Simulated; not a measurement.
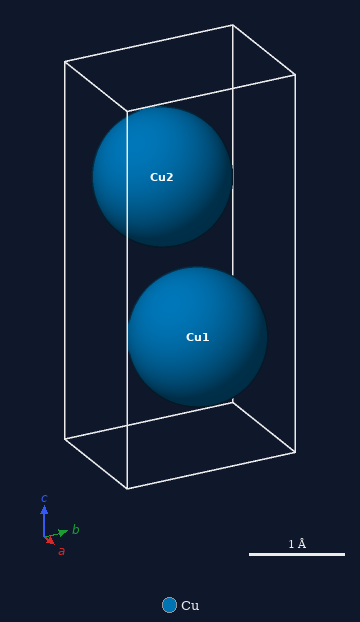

Fig. 1: The starting structure (spheres-only view of the cell of the calculation, seen slightly off an axis; atoms are numbered from 1 in the order of the input). An atom can appear more than once, as a periodic image.

Cu: geometry relaxation (part 1 of 2)

System: Cu (2 atoms in the cell).
Method: DFT, PBE, plane waves, PAW, PAW set soft_1, no spin polarisation.

The structure was built on a prototype by a generator; it need not be a known phase. Figures and captions count atoms from 1; the log counts them from 0 in places.

The input
```yaml
crystal:
  lattice:
    - [2.5123336524, 0.0, 0.0]
    - [-1.2561668262, 2.1757447658, 0.0]
    - [0.0, 0.0, 4.0699805169]
  atoms:
    - { symbol: Cu, position: [0.3333333333, 0.6666666667, 0.25] }
    - { symbol: Cu, position: [0.6666666667, 0.3333333333, 0.75] }
kpoints:
  mp_grid: { grid: [17, 17, 9] }
scf:
  occupations: { method: fermi_dirac, width: 0.03 }
  n_extra_bands: 4
hamiltonian:
  xc: pbe
  pseudopotentials: { kind: paw, paw: { folder: soft_1 } }
output:
  forces: true
  stress: true
relax:
  f_tol: 0.005
  max_steps: 80
  cell: {}
```

Run as:
```bash
dft run input.yaml --threads 1 --pin off --max-ram 2048MiB --backend cpu --events-out ev --progress --plain --runs-dir out
```

Output
```
scf.n_extra_bands = 4 over 19 filled bands (N_el = 38.0): the run solves 23 bands
Engine: dft, aarch64-unknown-linux-gnu
Pseudopotentials: kind: paw
Pseudopotential: Cu, paw, valence charge 19, recommended cutoff 420 eV (normal), [file]
Functional definition: PBE
  parameter kappa = 0.804
  parameter beta = 0.06672455060314922
  exchange = pbe_x(kappa = kappa, mu = beta*pi^2/3)
  correlation = pbe_c(beta = beta)
Crystal: 2 atoms, lattice volume = 22.247 Å³
Basis set: ecut = 420 eV, 415 PW (Γ), exchange–correlation on 36×36×60 points (8 copies of the dense FFT grid, shifted against one another)
Bands: 23, of which v1, the nominal top of the filled ones, is band 19 counted from 1 (18 counted from 0)
Symmetry: 24 space group operations
Space group: P63/mmc (ITA 194), of the structure as read, at distance tolerance 2.8e-5 Å
k-points: 165 of 2601
Non-local potential: Cu, projectors of the file, l = 0: 3, l = 1: 2, l = 2: 3, l = 3: 1
PAW form: soft (Blöchl's): semilocal exchange-correlation on the pseudo side does not see the compensation charge
PAW one-centre angular grid: Cu, 590 points (default); XC on 64 Gauss nodes
Initial density: superposition of atomic densities (chi_scale 0.1, normalization cell)
Initial wavefunctions: pseudopotential atomic-orbital guess
Functional: x = pbe(κ = 0.804, μ = 0.2195149727645171), c = pbe(β = 0.06672455060314922)
SCF iter   1: F=—  HF=-13252.178028 eV  |F-HF|=—  |Δ(HF+E_count)|=         —  Δρ=2.76e-1  dr2=1.00e1  ethr=3.10e-3  ⟨swp⟩=4.5  Hψ=13741  notcnv=0
preconditioner: auto → none  [metal: Δε(μ)=0.098 eV  Ē_g=10.381 eV  σ=0.030 eV  W_gap=0.47  n_scr=8 (ndim 8)  ℏωp=36.9 eV  f_vac=0.000  D(μ)=0.37/eV (n_scr^D=2)  sad-step TF]
SCF iter   2: F=—  HF=-13250.748940 eV  |F-HF|=—  |Δ(HF+E_count)|=    1.43e0  Δρ=1.23e-1  dr2=2.23e0  ethr=3.10e-3  ⟨swp⟩=2.0  Hψ=7390  notcnv=0  defer=20
SCF iter   3: F=—  HF=-13250.326097 eV  |F-HF|=—  |Δ(HF+E_count)|=   4.23e-1  Δρ=3.62e-2  dr2=1.90e-1  ethr=3.10e-3  ⟨swp⟩=2.0  Hψ=5381  notcnv=0  defer=20
SCF iter   4: F=—  HF=-13250.287152 eV  |F-HF|=—  |Δ(HF+E_count)|=   3.89e-2  Δρ=2.82e-3  dr2=7.03e-4  ethr=5.01e-4  ⟨swp⟩=2.1  Hψ=6102  notcnv=0  defer=22
SCF iter   5: F=—  HF=-13250.290199 eV  |F-HF|=—  |Δ(HF+E_count)|=   3.05e-3  Δρ=6.69e-4  dr2=5.56e-5  ethr=1.85e-6  ⟨swp⟩=2.2  Hψ=7070  notcnv=0  defer=22
SCF iter   6: F=—  HF=-13250.290188 eV  |F-HF|=—  |Δ(HF+E_count)|=   1.04e-5  Δρ=2.38e-5  dr2=3.70e-8  ethr=2.63e-10  ⟨swp⟩=3.3  Hψ=16314  notcnv=0
SCF iter   7: F=-13250.290189 eV  HF=-13250.290189 eV  |F-HF|=1.33e-10  |Δ(HF+E_count)|=   1.36e-7  Δρ=2.06e-6  dr2=3.06e-10  ethr=9.75e-11  ⟨swp⟩=3.3  Hψ=10891  notcnv=0
SCF 1 converged in 7 iterations: F = -13250.290189 eV  dr2 = 3.06e-10
  greatest PAW one-centre occupation: 1.000 electrons in one spin orbital (limit 2), on the Cu atom at site 1 (counted from 0), in its partial waves of l = 0
relax step   1: F+E_penalty+E_count = -13250.29018855 eV  Δ(F+E_penalty+E_count) = +0.000e0 eV  max|allowed force component| = 1.850e-17 eV/Å  Δτ_max = 0.0000 Å  P = +12.054 GPa  Ω = 22.247 Å³  (7 SCF iters, dr2 threshold 1.00e-7 eV, accepted)
Crystal: 2 atoms, lattice volume = 22.986 Å³
Basis set: ecut = 420 eV, 451 PW (Γ), exchange–correlation on 36×36×60 points (8 copies of the dense FFT grid, shifted against one another)
Initial density: handed on by an earlier stage of this run
Initial wavefunctions: those handed on with the density
iter 1 solved again at ethr=6.12e-5 eV; its pass at ethr=3.10e-3 eV (dr2=2.33e-2 eV) is discarded
SCF iter   1: F=—  HF=-13250.337532 eV  |F-HF|=—  |Δ(HF+E_count)|=         —  Δρ=1.27e-2  dr2=2.34e-2  ethr=6.12e-5  ⟨swp⟩=1.0  Hψ=18256  notcnv=0
preconditioner: auto → none  [metal: Δε(μ)=0.009 eV  Ē_g=11.135 eV  σ=0.030 eV  W_gap=0.07  n_scr=8 (ndim 8)  ℏωp=36.3 eV  f_vac=0.000  D(μ)=0.77/eV (n_scr^D=2)]
SCF iter   2: F=—  HF=-13250.332880 eV  |F-HF|=—  |Δ(HF+E_count)|=   4.65e-3  Δρ=1.69e-3  dr2=1.63e-4  ethr=6.12e-5  ⟨swp⟩=2.0  Hψ=6049  notcnv=0
SCF iter   3: F=—  HF=-13250.332697 eV  |F-HF|=—  |Δ(HF+E_count)|=   1.83e-4  Δρ=6.61e-4  dr2=8.29e-5  ethr=4.30e-7  ⟨swp⟩=2.0  Hψ=6938  notcnv=0
SCF iter   4: F=—  HF=-13250.332685 eV  |F-HF|=—  |Δ(HF+E_count)|=   1.21e-5  Δρ=2.44e-4  dr2=1.04e-5  ethr=2.18e-7  ⟨swp⟩=2.8  Hψ=5856  notcnv=0
SCF iter   5: F=—  HF=-13250.332688 eV  |F-HF|=—  |Δ(HF+E_count)|=   3.80e-6  Δρ=4.74e-5  dr2=4.10e-7  ethr=2.73e-8  ⟨swp⟩=2.0  Hψ=5598  notcnv=0
SCF iter   6: F=-13250.332689 eV  HF=-13250.332689 eV  |F-HF|=2.34e-9  |Δ(HF+E_count)|=   1.26e-7  Δρ=4.49e-6  dr2=3.69e-9  ethr=5.26e-10  ⟨swp⟩=3.6  Hψ=11056  notcnv=0
SCF 2 converged in 6 iterations: F = -13250.332689 eV  dr2 = 3.69e-9
relax step   2: F+E_penalty+E_count = -13250.33268861 eV  Δ(F+E_penalty+E_count) = -4.250e-2 eV  max|allowed force component| = 5.551e-17 eV/Å  Δτ_max = 0.0000 Å  P = +6.086 GPa  Ω = 22.986 Å³  energy of the carried Pulay correction = -6.031e-4 eV  (6 SCF iters, dr2 threshold 2.00e-7 eV, accepted)
Crystal: 2 atoms, lattice volume = 23.796 Å³
Basis set: ecut = 420 eV, 465 PW (Γ), exchange–correlation on 36×36×60 points (8 copies of the dense FFT grid, shifted against one another)
iter 1 solved again at ethr=7.40e-5 eV; its pass at ethr=3.10e-3 eV (dr2=2.81e-2 eV) is discarded
SCF iter   1: F=—  HF=-13250.356209 eV  |F-HF|=—  |Δ(HF+E_count)|=         —  Δρ=1.37e-2  dr2=2.81e-2  ethr=7.40e-5  ⟨swp⟩=1.0  Hψ=18149  notcnv=0
preconditioner: auto → none  [metal: Δε(μ)=0.025 eV  Ē_g=10.845 eV  σ=0.030 eV  W_gap=0.21  n_scr=8 (ndim 8)  ℏωp=35.7 eV  f_vac=0.000  D(μ)=0.68/eV (n_scr^D=2)]
SCF iter   2: F=—  HF=-13250.350646 eV  |F-HF|=—  |Δ(HF+E_count)|=   5.56e-3  Δρ=1.77e-3  dr2=1.90e-4  ethr=7.40e-5  ⟨swp⟩=2.0  Hψ=6056  notcnv=0
SCF iter   3: F=—  HF=-13250.350438 eV  |F-HF|=—  |Δ(HF+E_count)|=   2.08e-4  Δρ=7.02e-4  dr2=9.81e-5  ethr=4.99e-7  ⟨swp⟩=2.0  Hψ=6939  notcnv=0
SCF iter   4: F=—  HF=-13250.350415 eV  |F-HF|=—  |Δ(HF+E_count)|=   2.27e-5  Δρ=2.45e-4  dr2=1.12e-5  ethr=2.58e-7  ⟨swp⟩=2.7  Hψ=5816  notcnv=0
SCF iter   5: F=—  HF=-13250.350418 eV  |F-HF|=—  |Δ(HF+E_count)|=   2.58e-6  Δρ=4.79e-5  dr2=4.41e-7  ethr=2.95e-8  ⟨swp⟩=2.0  Hψ=5490  notcnv=0
SCF iter   6: F=-13250.350418 eV  HF=-13250.350418 eV  |F-HF|=2.10e-9  |Δ(HF+E_count)|=   7.49e-8  Δρ=4.57e-6  dr2=4.07e-9  ethr=5.26e-10  ⟨swp⟩=3.5  Hψ=11013  notcnv=0
SCF 3 converged in 6 iterations: F = -13250.350418 eV  dr2 = 4.07e-9
relax step   3: F+E_penalty+E_count = -13250.35041799 eV  Δ(F+E_penalty+E_count) = -1.773e-2 eV  max|allowed force component| = 2.660e-17 eV/Å  Δτ_max = 0.0000 Å  P = +0.736 GPa  Ω = 23.796 Å³  energy of the carried Pulay correction = -1.240e-3 eV  (6 SCF iters, dr2 threshold 2.00e-7 eV, accepted)
Crystal: 2 atoms, lattice volume = 23.918 Å³
iter 1 solved again at ethr=1.67e-6 eV; its pass at ethr=3.10e-3 eV (dr2=6.35e-4 eV) is discarded
SCF iter   1: F=—  HF=-13250.350967 eV  |F-HF|=—  |Δ(HF+E_count)|=         —  Δρ=2.08e-3  dr2=6.45e-4  ethr=1.67e-6  ⟨swp⟩=2.5  Hψ=17456  notcnv=0
preconditioner: auto → none  [metal: Δε(μ)=0.020 eV  Ē_g=10.746 eV  σ=0.030 eV  W_gap=0.16  n_scr=8 (ndim 8)  ℏωp=35.6 eV  f_vac=0.000  D(μ)=0.73/eV (n_scr^D=2)]
SCF iter   2: F=—  HF=-13250.350843 eV  |F-HF|=—  |Δ(HF+E_count)|=   1.24e-4  Δρ=2.59e-4  dr2=4.14e-6  ethr=1.67e-6  ⟨swp⟩=2.0  Hψ=5276  notcnv=0
SCF iter   3: F=—  HF=-13250.350827 eV  |F-HF|=—  |Δ(HF+E_count)|=   1.61e-5  Δρ=1.21e-4  dr2=2.76e-6  ethr=1.09e-8  ⟨swp⟩=2.0  Hψ=6951  notcnv=0
SCF iter   4: F=—  HF=-13250.350826 eV  |F-HF|=—  |Δ(HF+E_count)|=   2.86e-7  Δρ=5.28e-5  dr2=5.32e-7  ethr=7.26e-9  ⟨swp⟩=1.4  Hψ=4389  notcnv=0
iter 5 did not close the SCF: its close was put off for the readings that it lacked (scf_convergence_deferred on its scf_iter line)
SCF iter   5: F=-13250.350826 eV  HF=-13250.350826 eV  |F-HF|=2.62e-8  |Δ(HF+E_count)|=   1.17e-8  Δρ=1.42e-5  dr2=3.77e-8  ethr=1.40e-9  ⟨swp⟩=2.4  Hψ=5197  notcnv=0
SCF iter   6: F=-13250.350826 eV  HF=-13250.350826 eV  |F-HF|=4.04e-10  |Δ(HF+E_count)|=   2.14e-9  Δρ=1.75e-6  dr2=5.61e-10  ethr=9.93e-11  ⟨swp⟩=2.0  Hψ=10912  notcnv=0
SCF 4 converged in 6 iterations: F = -13250.350826 eV  dr2 = 5.61e-10
relax step   4: F+E_penalty+E_count = -13250.35082628 eV  Δ(F+E_penalty+E_count) = -4.083e-4 eV  max|allowed force component| = 2.429e-17 eV/Å  Δτ_max = 0.0000 Å  P = +0.022 GPa  Ω = 23.918 Å³  energy of the carried Pulay correction = -1.335e-3 eV  (6 SCF iters, dr2 threshold 2.00e-7 eV, accepted)
Crystal: 2 atoms, lattice volume = 23.922 Å³
iter 1 solved again at ethr=6.87e-9 eV; its pass at ethr=3.10e-3 eV (dr2=2.61e-6 eV) is discarded
SCF iter   1: F=—  HF=-13250.350861 eV  |F-HF|=—  |Δ(HF+E_count)|=         —  Δρ=1.29e-4  dr2=1.67e-6  ethr=6.87e-9  ⟨swp⟩=2.2  Hψ=17579  notcnv=0
preconditioner: auto → none  [metal: Δε(μ)=0.014 eV  Ē_g=10.737 eV  σ=0.030 eV  W_gap=0.12  n_scr=8 (ndim 8)  ℏωp=35.6 eV  f_vac=0.000  D(μ)=0.73/eV (n_scr^D=2)]
SCF iter   2: F=—  HF=-13250.350850 eV  |F-HF|=—  |Δ(HF+E_count)|=   1.16e-5  Δρ=4.42e-5  dr2=1.37e-7  ethr=4.40e-9  ⟨swp⟩=2.3  Hψ=5172  notcnv=0
iter 3 did not close the SCF: its close was put off for the readings that it lacked (scf_convergence_deferred on its scf_iter line)
SCF iter   3: F=-13250.350850 eV  HF=-13250.350850 eV  |F-HF|=2.50e-8  |Δ(HF+E_count)|=   8.06e-9  Δρ=1.73e-5  dr2=3.50e-8  ethr=3.61e-10  ⟨swp⟩=2.1  Hψ=5571  notcnv=0
iter 4 did not close the SCF: its close was put off for the readings that it lacked (scf_convergence_deferred on its scf_iter line)
SCF iter   4: F=-13250.350850 eV  HF=-13250.350850 eV  |F-HF|=2.86e-10  |Δ(HF+E_count)|=   1.82e-9  Δρ=1.58e-6  dr2=2.10e-10  ethr=9.21e-11  ⟨swp⟩=2.0  Hψ=5124  notcnv=0
iter 5 did not close the SCF: its close was put off for the readings that it lacked (scf_convergence_deferred on its scf_iter line)
SCF iter   5: F=-13250.350850 eV  HF=-13250.350850 eV  |F-HF|=3.64e-12  |Δ(HF+E_count)|=  3.07e-10  Δρ=1.64e-7  dr2=2.13e-12  ethr=1.00e-12  ⟨swp⟩=2.0  Hψ=5533  notcnv=0
SCF iter   6: F=-13250.350850 eV  HF=-13250.350850 eV  |F-HF|=3.64e-12  |Δ(HF+E_count)|=    0.00e0  Δρ=1.42e-8  dr2=1.57e-14  ethr=1.00e-12  ⟨swp⟩=1.0  Hψ=8250  notcnv=0
SCF 5 converged in 6 iterations: F = -13250.350850 eV  dr2 = 1.57e-14
```

Time and hardware: the run behind this (2 atoms in its input) took 25 s of wall time on one thread of Arm Neoverse V1, with a peak memory of 0.34 GiB. The host was shared, and the program was a development build.
